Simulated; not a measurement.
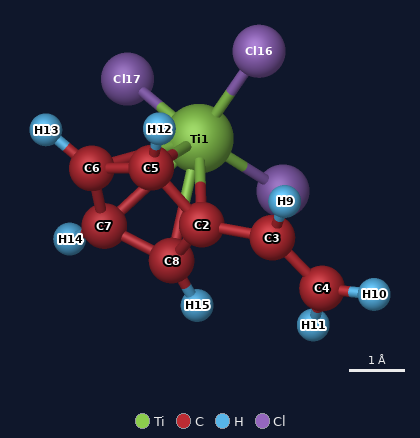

Fig. 1: The structure as given in the input (ball-and-stick view, seen at a tilt; atoms are numbered from 1 in the order of the input). Sticks mark near contacts.

## What a change does: single-point calculation on C7H7Cl3Ti

System: C7H7Cl3Ti (Ti(C5H4vinyl)Cl3), multiplicity 3.
Method of run 1: UKS r2SCAN-D4/def2-TZVP.

The geometry comes from this level: PBE-D4/def2-SVP. Text and figures count atoms from 1; the logs count them from 0 in places.

Input file, run 1:
```yaml
crystal:
  periodic: [false, false, false]
  atoms:
    - {symbol: Ti, position_ang: [-0.254792, 0.752810, -1.393275]}
    - {symbol: C, position_ang: [0.337942, -0.254653, 0.667477]}
    - {symbol: C, position_ang: [1.127422, -1.483082, 0.607036]}
    - {symbol: C, position_ang: [0.629908, -2.737087, 0.546606]}
    - {symbol: C, position_ang: [0.883649, 1.074556, 0.658802]}
    - {symbol: C, position_ang: [-0.186497, 2.005430, 0.617185]}
    - {symbol: C, position_ang: [-1.410408, 1.266990, 0.608668]}
    - {symbol: C, position_ang: [-1.092600, -0.116030, 0.640176]}
    - {symbol: H, position_ang: [2.220766, -1.335225, 0.602813]}
    - {symbol: H, position_ang: [1.300088, -3.608184, 0.501760]}
    - {symbol: H, position_ang: [-0.452995, -2.939298, 0.521602]}
    - {symbol: H, position_ang: [1.952532, 1.316072, 0.635303]}
    - {symbol: H, position_ang: [-0.095009, 3.095770, 0.549752]}
    - {symbol: H, position_ang: [-2.416809, 1.695498, 0.531216]}
    - {symbol: H, position_ang: [-1.816254, -0.937355, 0.607076]}
    - {symbol: Cl, position_ang: [1.786272, 0.693492, -2.265689]}
    - {symbol: Cl, position_ang: [-1.221152, 2.505490, -2.348019]}
    - {symbol: Cl, position_ang: [-1.292043, -0.995192, -2.288487]}
basis:
  gaussian: {orbitals: def2-TZVP, initial_orbitals: start.molden}
magnetization: {spin_polarized: true, initial_magnetization: 2}
hamiltonian: {xc: r2scan, dispersion: d4}
scf: {omitted_lower_state_checks: [starts]}
output: {orbitals: {seedname: orbitals}}
```

Command:
```bash
dft run in.yaml --threads 4 --pin off --events-out ev --progress --plain --max-ram 6963MiB
```

Hardware: 4 threads of Arm Neoverse V1, 23 GiB of memory available, shared host.

Output (run 1):
```
Functional definition: r2SCAN
  parameter k0 = 0.174
  parameter k1 = 0.065
  parameter a1 = 4.9479
  exchange = r2scan_x(k0 = k0, k1 = k1, a1 = a1)
  correlation = r2scan_c
these checks for a lower state are left out or cut short: starts
2749 factors; their error is unknown
mean field evaluation 1: about -68056.3668 eV, gradient 8.8e0 eV
mean field evaluation 2: about -68056.5462 eV, gradient 4.1e-1 eV
mean field evaluation 4: about -68056.4969 eV, gradient 1.4e-1 eV
mean field evaluation 8: about -68056.4973 eV, gradient 3.2e-5 eV
mean field evaluation 16: about -68056.4973 eV, gradient 8.0e-6 eV
mean field -68056.49731397 eV, -2501.0301459378 hartree, gradient 8.0e-6 eV, S^2 2.019843; 0 other end points of the search recorded, 0 dependent functions left out
reference -68056.49733311 eV, -2501.0301466409 hartree; 62, 60 occupied and 353, 355 virtual orbitals, 2749 factors
Total energy: -68056.69653128 eV, -2501.0374670387 hartree
Checks for a lower state left out: starts
```

Run 2 used a changed input.

The two runs side by side:

```csv
quantity,run 1,run 2
outcome,converged,converged
total energy (hartree),−2501.037467,−2501.126710
HOMO (eV),−3.86,−6.38
LUMO (eV),−6.06,−3.75
⟨S²⟩,2.020,–
basis functions,415,415
wall time (shared host),80 s,26 s
```

What was changed in the input?

The change (lines with − go, lines with + come):
```diff
-magnetization: {spin_polarized: true, initial_magnetization: 2}
```

With the same method and basis, run 2 lies 56.0 kcal/mol lower. The HOMO goes from −3.86 to −6.38 eV. The LUMO goes from −6.06 to −3.75 eV. Where the LUMO lies below the HOMO, the two belong to different spins, or the levels aren't filled from the bottom. On the same kind of shared host run 2 took about 0.32 times as long.

Output (run 2):
```
Functional definition: r2SCAN
  parameter k0 = 0.174
  parameter k1 = 0.065
  parameter a1 = 4.9479
  exchange = r2scan_x(k0 = k0, k1 = k1, a1 = a1)
  correlation = r2scan_c
these checks for a lower state are left out or cut short: starts
2749 factors; their error is unknown
mean field evaluation 1: about -68058.8520 eV, gradient 1.2e1 eV
mean field evaluation 2: about -68058.9861 eV, gradient 2.1e-1 eV
mean field evaluation 4: about -68058.9257 eV, gradient 1.5e-3 eV
mean field -68058.92573575 eV, -2501.1193887919 hartree, gradient 2.8e-5 eV, S^2 0.000000; 0 other end points of the search recorded, 0 dependent functions left out
reference -68058.92575219 eV, -2501.1193893961 hartree; 61, 61 occupied and 354, 354 virtual orbitals, 2749 factors
Total energy: -68059.12495036 eV, -2501.1267097940 hartree
Checks for a lower state left out: starts
```
